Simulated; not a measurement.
Single-point calculation of CH₅AlO (charge +1)

- system: CH₅AlO, charge +1, multiplicity 2
- method: wB97X/aug-cc-pVDZ, UKS

The geometry is that of the parent species in another charge or spin state. The geometry comes from this level: PBE0-D4/def2-TZVP.

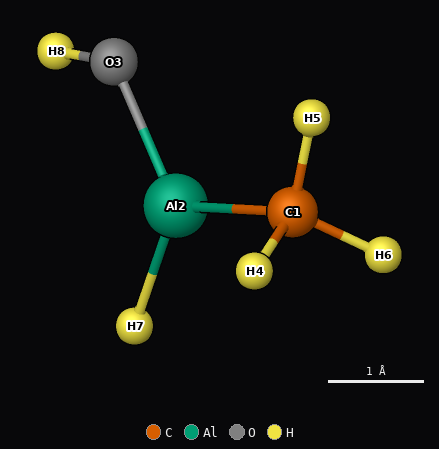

*The structure (ball-and-stick view, seen at a tilt; atoms are numbered from 1 in the order of the input). Sticks mark near contacts.*

Bond lengths as drawn: Al–C 1.94 Å, Al–H 1.59 Å, Al–O 1.70 Å, C–H 1.09 Å and H–O 0.96 Å.

The input
```yaml
crystal:
  periodic: [false, false, false]
  atoms:
    - {symbol: C, position_ang: [-0.777900, 0.982200, -0.070900]}
    - {symbol: Al, position_ang: [0.579700, -0.394200, -0.239900]}
    - {symbol: O, position_ang: [0.544600, -1.676400, 0.876800]}
    - {symbol: H, position_ang: [-0.325100, 1.954500, 0.149300]}
    - {symbol: H, position_ang: [-1.491400, 0.755400, 0.724300]}
    - {symbol: H, position_ang: [-1.335700, 1.105000, -1.004800]}
    - {symbol: H, position_ang: [1.716800, -0.394500, -1.350200]}
    - {symbol: H, position_ang: [1.181200, -2.389100, 0.859500]}
basis:
  gaussian:
    orbitals: aug-cc-pVDZ
output:
  orbitals: {seedname: orbitals}
accuracy: high
total_charge: 1
hamiltonian:
  xc: {name: wB97X}
magnetization:
  spin_polarized: true
  initial_magnetization: 1
```

Launch command:
```bash
dft run job.yaml --threads 1 --pin off --max-ram 3480MiB --events-out events.jsonl --progress --plain --runs-dir runs
```

What the program printed
```
Functional definition: wB97X
  name "wB97X"
  parameter omega = 0.3/bohr
  parameter cx = 0.157706
  parameter cx1 = 0.726479
  parameter cx2 = 1.04760
  parameter cx3 = -5.70635
  parameter cx4 = 13.2794
  parameter css1 = -4.33879
  parameter css2 = 18.2308
  parameter css3 = -31.7430
  parameter css4 = 17.2901
  parameter cos1 = 2.37031
  parameter cos2 = -11.3995
  parameter cos3 = 6.58405
  parameter cos4 = -3.78132
  exchange = spin_sum(e_x_unif_sr(omega)*poly(b97_u_x, 1 - cx, cx1, cx2, cx3, cx4)) + cx*exact_x_sr(omega)
      + exact_x_lr(omega)
  correlation = spin_sum(e_c_pw_same_spin*poly(b97_u_same, 1, css1, css2, css3, css4))
      + integral(e_c_pw_opposite_spin*poly(b97_u_opposite, 1, cos1, cos2, cos3, cos4))
2328 factors; integrals over basis functions are off by at most 3.4e-9 eV
571 factors; integrals over basis functions are off by at most 1.4e-9 eV
mean field evaluation 1: about -9735.2972 eV, gradient 6.5e1 eV
mean field evaluation 2: about -9703.5855 eV, gradient 1.0e2 eV
mean field evaluation 4: about -9752.5065 eV, gradient 5.9e0 eV
mean field evaluation 8: about -9752.8034 eV, gradient 3.6e-1 eV
mean field evaluation 16: about -9752.8140 eV, gradient 1.2e-2 eV
mean field evaluation 32: about -9752.8140 eV, gradient 1.6e-6 eV
mean field -9752.81404239 eV, -358.4093053629 hartree, gradient 9.3e-8 eV, S^2 0.769260; 4 other end points of the search recorded, 0 dependent functions left out
reference -9752.81403329 eV, -358.4093050287 hartree; 16, 15 occupied and 102, 103 virtual orbitals, 2328 factors
Total energy: -9752.81403329 eV, -358.4093050287 hartree
```

Key numbers

| quantity | value |
| --- | --- |
| outcome | converged |
| total energy | −358.409305 hartree |
| basis functions | 118 |
| ⟨S²⟩ | 0.769 |
| SCF solution under orbital rotations | stable |
| HOMO (either spin) | −17.11 eV |
| LUMO (either spin) | −10.62 eV |
| hardware | 1 thread of Arm Neoverse V2, 24 GiB of memory available, shared host |
| wall time | 1.7 min |
| peak memory | 1 GiB |
